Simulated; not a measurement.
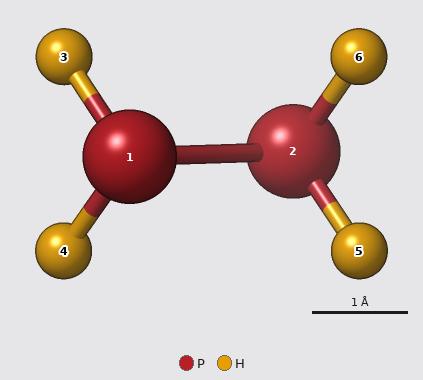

*The starting structure (ball-and-stick view, seen on its broad side; atoms are numbered from 1 in the order of the input).*

Bond lengths as drawn: H–P 1.42 Å and P–P 2.23 Å.

# Geometry relaxation, with input and output: P₂H₄ (charge +1)

P₂H₄, charge +1, multiplicity 2, computed with r2SCAN/def2-SVP, UKS.

The geometry comes from this level: PBE0-D4/def2-TZVP. Figures and captions count atoms from 1; the log counts them from 0 in places.

Input
```yaml
crystal:
  periodic: [false, false, false]
  atoms:
    - symbol: P
      position_ang: [0.365100, -1.048800, -0.082300]
    - symbol: P
      position_ang: [-0.365200, 1.049100, 0.078100]
    - symbol: H
      position_ang: [-0.497000, -1.521600, 0.945000]
    - symbol: H
      position_ang: [-0.572100, -1.392900, -1.094900]
    - symbol: H
      position_ang: [0.502800, 1.524600, -0.942900]
    - symbol: H
      position_ang: [0.566400, 1.389600, 1.097000]
basis:
  gaussian:
    orbitals: def2-SVP
total_charge: 1
magnetization:
  spin_polarized: true
  initial_magnetization: 1
hamiltonian:
  xc: {name: r2SCAN}
relax: {}
```

Run as:
```bash
dft run in.yaml --threads 1 --pin off --max-ram 3480MiB --events-out events.jsonl --progress --plain --runs-dir runs
```

The program's output
```
The last accepted step is kept in runs//last_step.txt (removed where the run ends without a failure and the disk answers)
Functional definition: r2SCAN
  name "r2SCAN"
  parameter k0 = 0.174
  parameter k1 = 0.065
  parameter a1 = 4.9479
  exchange = r2scan_x(k0 = k0, k1 = k1, a1 = a1)
  correlation = r2scan_c
646 factors; their error is unknown
mean field evaluation 1: about -18624.8058 eV, gradient 1.3e1 eV
mean field evaluation 2: about -18625.4399 eV, gradient 9.7e0 eV
mean field evaluation 4: about -18626.0578 eV, gradient 3.1e-1 eV
mean field evaluation 8: about -18626.0491 eV, gradient 1.5e-2 eV
mean field -18626.04913322 eV, -684.4946804562 hartree, gradient 4.8e-5 eV, S^2 0.761147; 0 other end points of the search recorded, 0 dependent functions left out
the calculation of the forces begins
reference -18626.04914168 eV, -684.4946807672 hartree; 17, 16 occupied and 39, 40 virtual orbitals, 646 factors
relax step   1: F+E_penalty+E_count = -18626.04913322 eV  Δ(F+E_penalty+E_count) = +0.000e0 eV  max|allowed force component| = 1.891e0 eV/Å  Δτ_max = 0.0000 Å  (28 SCF iters, accepted)
these checks for a lower state are left out or cut short: starts, cluster_reference, orbital_swaps, neighbouring_geometries, increment
646 factors; their error is unknown
mean field evaluation 16: about -18626.3951 eV, gradient 2.3e-1 eV
mean field -18626.38507400 eV, -684.5070260524 hartree, gradient 1.1e-5 eV, S^2 0.759748; 0 other end points of the search recorded, 0 dependent functions left out
the calculation of the forces begins
reference -18626.38508254 eV, -684.5070263662 hartree; 17, 16 occupied and 39, 40 virtual orbitals, 646 factors
relax step   2: F+E_penalty+E_count = -18626.38507400 eV  Δ(F+E_penalty+E_count) = -3.359e-1 eV  max|allowed force component| = 3.872e-1 eV/Å  Δτ_max = 0.1949 Å  (33 SCF iters, accepted)
these checks for a lower state are left out or cut short: starts, cluster_reference, orbital_swaps, neighbouring_geometries, increment
646 factors; their error is unknown
mean field -18626.45304897 eV, -684.5095240863 hartree, gradient 8.8e-5 eV, S^2 0.758953; 0 other end points of the search recorded, 0 dependent functions left out
the calculation of the forces begins
reference -18626.45305742 eV, -684.5095243968 hartree; 17, 16 occupied and 39, 40 virtual orbitals, 646 factors
relax step   3: F+E_penalty+E_count = -18626.45304897 eV  Δ(F+E_penalty+E_count) = -6.797e-2 eV  max|allowed force component| = 2.303e-1 eV/Å  Δτ_max = 0.0744 Å  (29 SCF iters, accepted)
these checks for a lower state are left out or cut short: starts, cluster_reference, orbital_swaps, neighbouring_geometries, increment
646 factors; their error is unknown
mean field evaluation 32: about -18626.4571 eV, gradient 1.7e-5 eV
mean field -18626.45705151 eV, -684.5096711771 hartree, gradient 1.7e-5 eV, S^2 0.758879; 0 other end points of the search recorded, 0 dependent functions left out
the calculation of the forces begins
reference -18626.45705992 eV, -684.5096714860 hartree; 17, 16 occupied and 39, 40 virtual orbitals, 646 factors
relax step   4: F+E_penalty+E_count = -18626.45705151 eV  Δ(F+E_penalty+E_count) = -4.003e-3 eV  max|allowed force component| = 1.828e-1 eV/Å  Δτ_max = 0.0150 Å  (31 SCF iters, accepted)
these checks for a lower state are left out or cut short: starts, cluster_reference, orbital_swaps, neighbouring_geometries, increment
646 factors; their error is unknown
mean field -18626.45886230 eV, -684.5097377224 hartree, gradient 1.3e-5 eV, S^2 0.758751; 0 other end points of the search recorded, 0 dependent functions left out
the calculation of the forces begins
reference -18626.45887071 eV, -684.5097380313 hartree; 17, 16 occupied and 39, 40 virtual orbitals, 646 factors
relax step   5: F+E_penalty+E_count = -18626.45886230 eV  Δ(F+E_penalty+E_count) = -1.811e-3 eV  max|allowed force component| = 4.561e-3 eV/Å  Δτ_max = 0.0084 Å  (32 SCF iters, accepted)
```

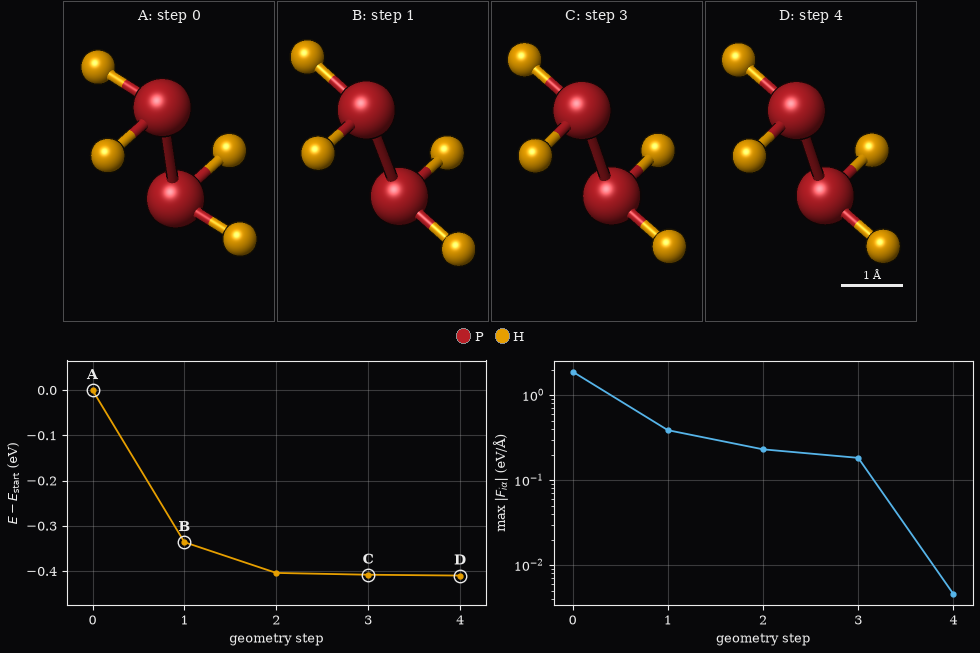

*Frames of the relaxation (ball-and-stick view, seen at a tilt) above the curves, on which the letters mark them (the first geometry is step 0 here and step 1 in the log).*

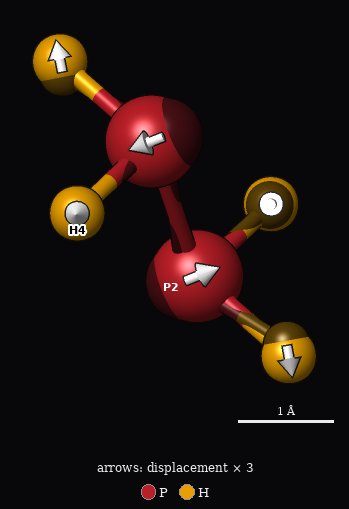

*Start (faint) and end (solid) with the displacements as white arrows, magnified 3 times (ball-and-stick view, seen at a tilt). The two geometries are laid on each other by the best rigid fit.*

The energy falls by 0.410 eV in 4 geometry steps. The largest force component goes from 1.9 to 0.0046 eV/Å. The largest moves after the best rigid fit, 0.14 Å, are those of P1 and P2. Largest moves by element: P 0.14 Å, H 0.12 Å. Among the contacts that change: P1–P2 2.227 → 2.147 Å. Among the angles that change: H3–P1–H4 92.0° → 102.9°, P2–P1–H3 93.6° → 103.3°. (Atoms are counted from 1 in the order of the input.)

```
646 factors; their error is unknown
mean field -18626.45886230 eV, -684.5097377224 hartree, gradient 1.3e-5 eV, S^2 0.758751; 1 other end points of the search recorded, 0 dependent functions left out
the calculation of the forces begins
reference -18626.45887071 eV, -684.5097380313 hartree; 17, 16 occupied and 39, 40 virtual orbitals, 646 factors
Total energy: -18626.45887071 eV, -684.5097380313 hartree
Atom 0 at     0.222632    -1.047263    -0.076183 Å, force     0.004561    -0.004300     0.000419 eV/Å
Atom 1 at    -0.222685     1.047372     0.074331 Å, force    -0.004520     0.004207     0.001280 eV/Å
Atom 2 at    -0.474493    -1.609849     1.026355 Å, force    -0.001143     0.001111    -0.000216 eV/Å
Atom 3 at    -0.552719    -1.468598    -1.189460 Å, force    -0.000390     0.001818    -0.000395 eV/Å
Atom 4 at     0.477415     1.611749    -1.025404 Å, force     0.000363    -0.001758    -0.000652 eV/Å
Atom 5 at     0.549850     1.466590     1.190361 Å, force     0.001129    -0.001077    -0.000435 eV/Å
Dipole moment:     0.000008    -0.000013     0.000328 e Å
```

Trajectory as extended XYZ (Å, eV, eV/Å), 5 frames, from step=1 to step=5
```
6
Properties=species:S:1:pos:R:3:forces:R:3 step=1 energy=-18626.04913
P     0.3651   -1.0488   -0.0823   -1.8907   0.8472   0.1223
P    -0.3652    1.0491    0.0781    1.8895  -0.8485  -0.1156
H    -0.4970   -1.5216    0.9450    0.4415  -0.4203   0.3433
H    -0.5721   -1.3929   -1.0949    0.4159  -0.3729  -0.4271
H     0.5028    1.5246   -0.9429   -0.4415   0.4233  -0.3471
H     0.5664    1.3896    1.0970   -0.4148   0.3712   0.4241
6
Properties=species:S:1:pos:R:3:forces:R:3 step=2 energy=-18626.38507
P     0.1972   -1.0780   -0.0780   -0.1329   0.0673   0.0091
P    -0.1973    1.0782    0.0747    0.1327  -0.0673  -0.0087
H    -0.4923   -1.6988    1.0242    0.1496   0.3831  -0.2424
H    -0.5731   -1.5590   -1.1969    0.1711   0.3536   0.2789
H     0.4976    1.7024   -1.0225   -0.1534  -0.3872   0.2418
H     0.5679    1.5552    1.1985   -0.1673  -0.3495  -0.2787
6
Properties=species:S:1:pos:R:3:forces:R:3 step=3 energy=-18626.45305
P     0.2259   -1.0518   -0.0772   -0.2303  -0.0647   0.0044
P    -0.2260    1.0520    0.0741    0.2302   0.0646  -0.0029
H    -0.4798   -1.6261    1.0267    0.1119   0.1136  -0.1337
H    -0.5602   -1.4860   -1.1909    0.1240   0.0981   0.1386
H     0.4848    1.6292   -1.0251   -0.1147  -0.1157   0.1328
H     0.5553    1.4827    1.1924   -0.1211  -0.0960  -0.1392
6
Properties=species:S:1:pos:R:3:forces:R:3 step=4 energy=-18626.45705
P     0.2165   -1.0530   -0.0764    0.1282   0.1827   0.0083
P    -0.2165    1.0531    0.0744   -0.1281  -0.1828  -0.0066
H    -0.4734   -1.6144    1.0263   -0.0601  -0.0195   0.0531
H    -0.5518   -1.4736   -1.1900   -0.0634  -0.0118  -0.0518
H     0.4764    1.6167   -1.0253    0.0597   0.0186  -0.0540
H     0.5488    1.4711    1.1910    0.0636   0.0128   0.0510
6
Properties=species:S:1:pos:R:3:forces:R:3 step=5 energy=-18626.45886
P     0.2226   -1.0473   -0.0762    0.0046  -0.0043   0.0004
P    -0.2227    1.0474    0.0743   -0.0045   0.0042   0.0013
H    -0.4745   -1.6098    1.0264   -0.0011   0.0011  -0.0002
H    -0.5527   -1.4686   -1.1895   -0.0004   0.0018  -0.0004
H     0.4774    1.6117   -1.0254    0.0004  -0.0018  -0.0007
H     0.5498    1.4666    1.1904    0.0011  -0.0011  -0.0004
```

Summary

- outcome: converged
- total energy: −684.509738 hartree
- basis functions: 56
- largest force: 0.006 eV/Å
- ⟨S²⟩: 0.759
- SCF solution under orbital rotations: stable
- hardware: 1 thread of Arm Neoverse V1, 24 GiB of memory available, shared host
- wall time: 21 s
- peak memory: 0.14 GiB
